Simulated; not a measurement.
**Run report: CHF₃, geometry relaxation**

- system: CHF₃, SMILES FC(F)F
- method: HF/3-21G, RHF

The geometry comes from this level: PBE0-D4/def2-TZVP. Figures and captions count atoms from 1; the log counts them from 0 in places.

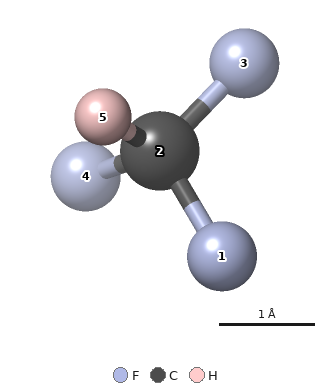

*The input geometry (ball-and-stick view, seen at a tilt; atoms are numbered from 1 in the order of the input).*

## Input
```yaml
crystal:
  periodic: [false, false, false]
  atoms:
    - {symbol: F, position_ang: [-0.668650, -0.329700, 1.079190]}
    - {symbol: C, position_ang: [0.019500, 0.056360, 0.006820]}
    - {symbol: F, position_ang: [1.047350, -0.773770, -0.157470]}
    - {symbol: F, position_ang: [-0.772570, -0.035090, -1.059420]}
    - {symbol: H, position_ang: [0.374370, 1.082210, 0.130870]}
basis:
  gaussian: {orbitals: 3-21G.json}
hamiltonian: {xc: hf}
relax: {f_tol: 0.002}
output: {orbitals: {seedname: orbitals}}
```

Machine: 1 thread of Arm Neoverse V1, 24 GiB of memory available, shared host.

Launch command:
```bash
dft run run.yaml --threads 1 --pin off --max-ram 3480MiB --events-out events.jsonl --progress --plain --runs-dir runs
```

## The program's output
```
The last accepted step is kept in runs//last_step.txt (removed where the run ends without a failure and the disk answers)
Functional definition: HF
  name "HF"
  exchange = exact_x
  correlation = 0
445 factors; integrals over basis functions are off by at most 7.4e-4 eV
mean field evaluation 1: about -9111.5042 eV, gradient 3.6e1 eV
mean field evaluation 2: about -9111.6676 eV, gradient 3.6e1 eV
mean field evaluation 4: about -9114.4439 eV, gradient 2.3e0 eV
mean field evaluation 8: about -9114.4721 eV, gradient 8.9e-5 eV
mean field -9114.47212426 eV, -334.9506725556 hartree, gradient 1.2e-5 eV, S^2 0.000000; 0 other end points of the search recorded, 0 dependent functions left out
the calculation of the forces begins
reference -9114.47212426 eV, -334.9506725556 hartree; 17, 17 occupied and 21, 21 virtual orbitals, 445 factors
relax step   1: F+E_penalty+E_count = -9114.47212426 eV  Δ(F+E_penalty+E_count) = +0.000e0 eV  max|allowed force component| = 1.669e0 eV/Å  Δτ_max = 0.0000 Å  (32 SCF iters, accepted)
these checks for a lower state are left out or cut short: starts, cluster_reference, orbital_swaps, neighbouring_geometries, increment
445 factors; integrals over basis functions are off by at most 7.4e-4 eV
mean field evaluation 16: about -9114.4982 eV, gradient 9.4e-4 eV
mean field -9114.49824420 eV, -334.9516324455 hartree, gradient 6.4e-6 eV, S^2 0.000000; 0 other end points of the search recorded, 0 dependent functions left out
the calculation of the forces begins
reference -9114.49824420 eV, -334.9516324455 hartree; 17, 17 occupied and 21, 21 virtual orbitals, 445 factors
relax step   2: F+E_penalty+E_count = -9114.49824420 eV  Δ(F+E_penalty+E_count) = -2.612e-2 eV  max|allowed force component| = 4.779e-1 eV/Å  Δτ_max = 0.0116 Å  (34 SCF iters, accepted)
these checks for a lower state are left out or cut short: starts, cluster_reference, orbital_swaps, neighbouring_geometries, increment
445 factors; integrals over basis functions are off by at most 7.4e-4 eV
mean field evaluation 32: about -9114.5008 eV, gradient 6.6e-6 eV
mean field -9114.50077894 eV, -334.9517255955 hartree, gradient 6.6e-6 eV, S^2 0.000000; 0 other end points of the search recorded, 0 dependent functions left out
the calculation of the forces begins
reference -9114.50077894 eV, -334.9517255955 hartree; 17, 17 occupied and 21, 21 virtual orbitals, 445 factors
relax step   3: F+E_penalty+E_count = -9114.50077894 eV  Δ(F+E_penalty+E_count) = -2.535e-3 eV  max|allowed force component| = 1.398e-2 eV/Å  Δτ_max = 0.0042 Å  (34 SCF iters, accepted)
these checks for a lower state are left out or cut short: starts, cluster_reference, orbital_swaps, neighbouring_geometries, increment
445 factors; integrals over basis functions are off by at most 7.4e-4 eV
mean field -9114.50078256 eV, -334.9517257287 hartree, gradient 6.6e-6 eV, S^2 0.000000; 0 other end points of the search recorded, 0 dependent functions left out
the calculation of the forces begins
reference -9114.50078256 eV, -334.9517257287 hartree; 17, 17 occupied and 21, 21 virtual orbitals, 445 factors
relax step   4: F+E_penalty+E_count = -9114.50078256 eV  Δ(F+E_penalty+E_count) = -3.624e-6 eV  max|allowed force component| = 7.007e-4 eV/Å  Δτ_max = 0.0003 Å  (34 SCF iters, accepted)
```

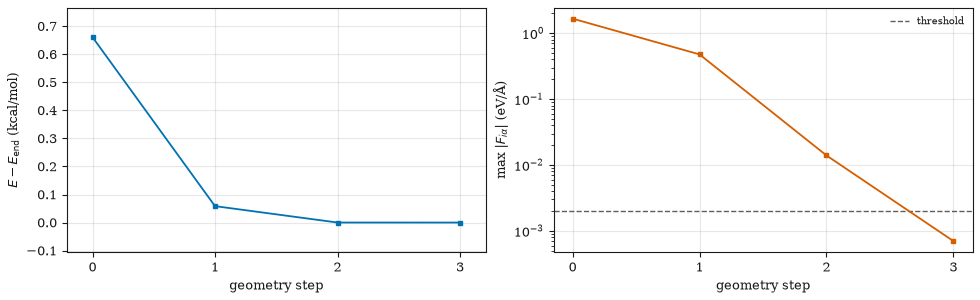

*Progress of the relaxation, step by step (the first geometry is step 0 here and step 1 in the log).*

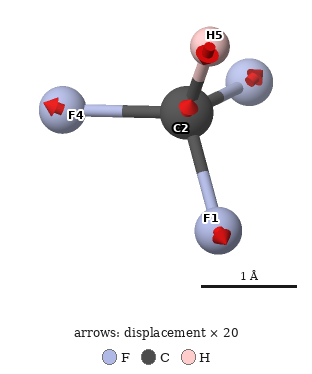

*The starting structure with the displacements as red arrows, magnified 20 times (ball-and-stick view, seen at a tilt). The two geometries are laid on each other by the best rigid fit.*

The energy falls by 0.66 kcal/mol in 3 geometry steps. Largest force component: 1.7 eV/Å at the start, 0.0007 eV/Å at the end. The largest move after the best rigid fit is that of H5, 0.016 Å. By element the largest moves are H 0.016 Å, F 0.011 Å, C 0.011 Å. Distances before and after: C2–H5 1.093 → 1.066 Å, C2–F3 1.331 → 1.345 Å. (Atoms are counted from 1 in the order of the input.)

```
445 factors; integrals over basis functions are off by at most 7.4e-4 eV
mean field -9114.50078256 eV, -334.9517257287 hartree, gradient 6.6e-6 eV, S^2 0.000000; 1 other end points of the search recorded, 0 dependent functions left out
the calculation of the forces begins
reference -9114.50078256 eV, -334.9517257287 hartree; 17, 17 occupied and 21, 21 virtual orbitals, 445 factors
Total energy: -9114.50078256 eV, -334.9517257287 hartree
Atom 0 at    -0.672974    -0.327849     1.089413 Å, force     0.000138     0.000174    -0.000140 eV/Å
Atom 1 at     0.023082     0.066726     0.008068 Å, force     0.000048     0.000164     0.000008 eV/Å
Atom 2 at     1.058370    -0.775890    -0.158305 Å, force    -0.000106     0.000237     0.000036 eV/Å
Atom 3 at    -0.777817    -0.030623    -1.068305 Å, force     0.000159     0.000126     0.000175 eV/Å
Atom 4 at     0.369340     1.067646     0.129120 Å, force    -0.000238    -0.000701    -0.000079 eV/Å
Dipole moment:     0.143457     0.414686     0.050153 e Å
```

## Trajectory as extended XYZ (Å, eV, eV/Å), 4 frames, from step=1 to step=4
```
5
Properties=species:S:1:pos:R:3:forces:R:3 step=1 energy=-9114.47212
F    -0.6686   -0.3297    1.0792   -0.4022  -0.2356   0.6184
C     0.0195    0.0564    0.0068    0.5769   1.6687   0.2014
F     1.0474   -0.7738   -0.1575    0.5899  -0.4924  -0.0966
F    -0.7726   -0.0351   -1.0594   -0.4620  -0.0655  -0.6175
H     0.3744    1.0822    0.1309   -0.3026  -0.8752  -0.1057
5
Properties=species:S:1:pos:R:3:forces:R:3 step=2 energy=-9114.49824
F    -0.6714   -0.3283    1.0859   -0.1287  -0.0707   0.2016
C     0.0221    0.0640    0.0077    0.1652   0.4779   0.0576
F     1.0546   -0.7750   -0.1580    0.1937  -0.1541  -0.0307
F    -0.7759   -0.0320   -1.0652   -0.1480  -0.0154  -0.1998
H     0.3706    1.0713    0.1296   -0.0822  -0.2376  -0.0287
5
Properties=species:S:1:pos:R:3:forces:R:3 step=3 energy=-9114.50078
F    -0.6729   -0.3278    1.0893   -0.0024  -0.0001   0.0048
C     0.0231    0.0668    0.0081   -0.0045  -0.0129  -0.0016
F     1.0583   -0.7758   -0.1583    0.0049  -0.0020  -0.0005
F    -0.7777   -0.0306   -1.0682   -0.0029   0.0011  -0.0044
H     0.3693    1.0674    0.1291    0.0048   0.0140   0.0017
5
Properties=species:S:1:pos:R:3:forces:R:3 step=4 energy=-9114.50078
F    -0.6730   -0.3278    1.0894    0.0001   0.0002  -0.0001
C     0.0231    0.0667    0.0081    0.0000   0.0002   0.0000
F     1.0584   -0.7759   -0.1583   -0.0001   0.0002   0.0000
F    -0.7778   -0.0306   -1.0683    0.0002   0.0001   0.0002
H     0.3693    1.0676    0.1291   -0.0002  -0.0007  -0.0001
```

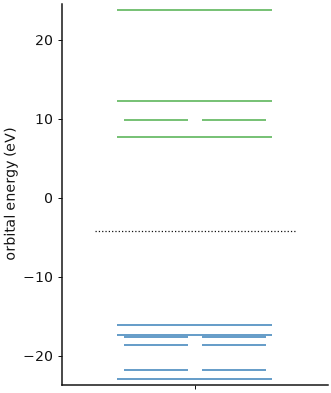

*Orbital energies near the frontier; the dotted line parts filled from empty levels, and levels within 0.02 eV of each other stand side by side.*

Highest filled −16.08 eV, lowest empty 7.74 eV, 23.82 eV apart.

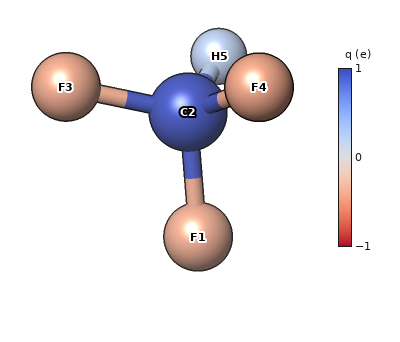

*Mulliken charges, as the colour of each atom (ball-and-stick view, seen at a tilt; atoms are numbered from 1 in the order of the input).*

By element: F −0.39, C +0.96 and H +0.22 e.

## Summary

- outcome: converged
- total energy: −334.951726 hartree
- basis functions: 38
- largest force: 0.001 eV/Å
- SCF solution under orbital rotations: stable
- HOMO: −16.08 eV
- LUMO: 7.74 eV
- dipole moment: 2.12 D
- wall time: 1.4 s
- peak memory: 0.087 GiB
